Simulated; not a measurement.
System: HfB, space group Fm-3m (No. 225) (cell built by us, not taken from a database).

Starting cell:
```
Hf B
1.0
     0.00000    2.40677    2.40677
     2.40677    0.00000    2.40677
     2.40677    2.40677    0.00000
Hf B
1 1
Direct
  0.50000 0.50000 0.50000
  0.00000 0.00000 0.00000
```

Method: plane-wave density functional theory, PAW datasets, Gaussian smearing 0.05 eV: equation of state, the given zero-pressure cell scaled in volume with shape and atoms relaxed. Level: r2SCAN with D3(BJ)-ATM, no spin polarisation. The state reached is without moments.

- exact exchange fraction: 0
- fraction rule: fixed
- exchange screening: 0 1/Å
- wave cutoff: 500 eV
- k mesh: 8×8×8

V(given) is 13.94 Å³/atom.

What does the calculation give for the energy above the given cell and pressure against V/V(given)? The V/V(given) takes the values 0.96, 0.98, 1.00, 1.02, 1.04.

The energy above the given cell is 12.73 meV/atom at V/V(given) 0.96 and 12.05 meV/atom at 1.04; the lowest computed point is at V/V(given) 1.00 (0.00 meV/atom). The pressure falls from 7.74 GPa at V/V(given) 0.96 to −6.51 GPa at 1.04, and changes sign near 1.00. The bulk modulus is 178 GPa. The bulk modulus pressure slope is 4.05.

```
V/V(given)  energy above the given cell (meV/atom)  pressure (GPa)
      0.96                                   12.73            7.74
      0.98                                    2.95            3.63
      1.00                                    0.00           -0.09
      1.02                                    3.24           -3.47
      1.04                                   12.05           -6.51
```

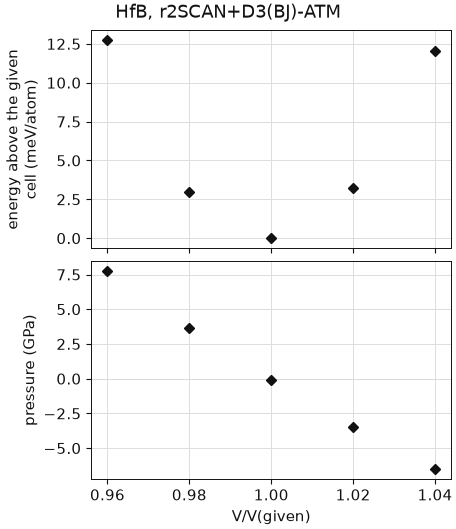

Limits of the calculation: no spin-orbit coupling, which matters for these elements.

Run times: 5 of the runs behind this (inputs of 2 atoms) took 0.87 to 0.92 s of wall time each (median 0.89 s), on 4 threads of Arm Neoverse V2. Launch command: `dft run input.yaml --threads 4 --pin off --max-ram 8192MiB --backend cpu --events-out ev --progress --plain --runs-dir out`. The hosts were shared, so the times are rough. The program was a development build.
